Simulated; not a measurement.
# C4H12Ge: single-point calculation

System: C4H12Ge, SMILES CC(C)C[GeH3].
Method: HF/def2-SVP, RHF.

The geometry was optimised with wB97X-V/def2-SVP.

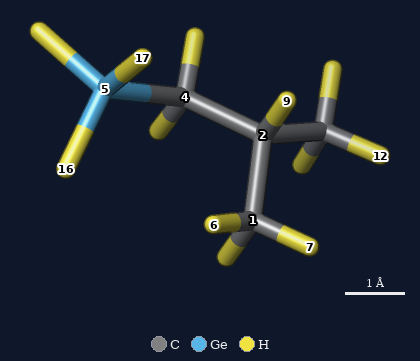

Figure 1. The structure (stick view, seen at a tilt; atoms are numbered from 1 in the order of the input). Sticks mark near contacts.

**Input file**
```yaml
crystal:
  periodic: [false, false, false]
  atoms:
    - {symbol: C, position_ang: [-1.073536, 0.020193, 1.162946]}
    - {symbol: C, position_ang: [0.340262, -0.122455, 0.589120]}
    - {symbol: C, position_ang: [1.031218, -1.367762, 1.156409]}
    - {symbol: C, position_ang: [0.338534, -0.156905, -0.949756]}
    - {symbol: Ge, position_ang: [-0.359292, 1.448009, -1.837826]}
    - {symbol: H, position_ang: [-1.562002, 0.954163, 0.836773]}
    - {symbol: H, position_ang: [-1.055420, 0.023697, 2.265687]}
    - {symbol: H, position_ang: [-1.712735, -0.821433, 0.839937]}
    - {symbol: H, position_ang: [0.925577, 0.762060, 0.908456]}
    - {symbol: H, position_ang: [0.482828, -2.282778, 0.868884]}
    - {symbol: H, position_ang: [2.062903, -1.462134, 0.777673]}
    - {symbol: H, position_ang: [1.076042, -1.335239, 2.258390]}
    - {symbol: H, position_ang: [1.369116, -0.304301, -1.319745]}
    - {symbol: H, position_ang: [-0.242192, -1.029107, -1.305031]}
    - {symbol: H, position_ang: [0.044739, 1.438769, -3.323401]}
    - {symbol: H, position_ang: [-1.894543, 1.527905, -1.757205]}
    - {symbol: H, position_ang: [0.228510, 2.707317, -1.171321]}
basis:
  gaussian:
    orbitals: def2-SVP
hamiltonian:
  xc: hf
```

Hardware: 8 threads of Arm Neoverse V1, 24 GiB of memory available, shared host.

Command:
```bash
dft run input.yaml --threads 8 --pin off --max-ram 17400MiB --events-out events.jsonl --progress --plain --runs-dir runs
```

**Output**
```
Functional definition: HF
  name "HF"
  exchange = exact_x
  correlation = 0
1935 factors; their error is unknown
mean field evaluation 1: about -60771.0719 eV, gradient 3.2e1 eV
mean field evaluation 2: about -60773.9108 eV, gradient 1.3e1 eV
mean field evaluation 4: about -60774.3727 eV, gradient 6.9e-1 eV
mean field evaluation 8: about -60775.1073 eV, gradient 3.9e-1 eV
mean field -60775.10748926 eV, -2233.4440053830 hartree, gradient 2.1e-5 eV, S^2 0.000000; 0 other end points of the search recorded, 0 dependent functions left out
reference -60775.10748926 eV, -2233.4440053830 hartree; 34, 34 occupied and 114, 114 virtual orbitals, 1935 factors
Total energy: -60775.10748926 eV, -2233.4440053830 hartree
```

**Summary**

| quantity | value |
| --- | --- |
| outcome | converged |
| total energy | −2233.444005 hartree |
| basis functions | 148 |
| SCF solution under orbital rotations | stable |
| peak memory | 0.34 GiB |

The run behind this (17 atoms in its input) took 0.48 s (wall time) on 8 threads of Arm Neoverse V1. The machine was shared, so the time is rough. The program was a development build.
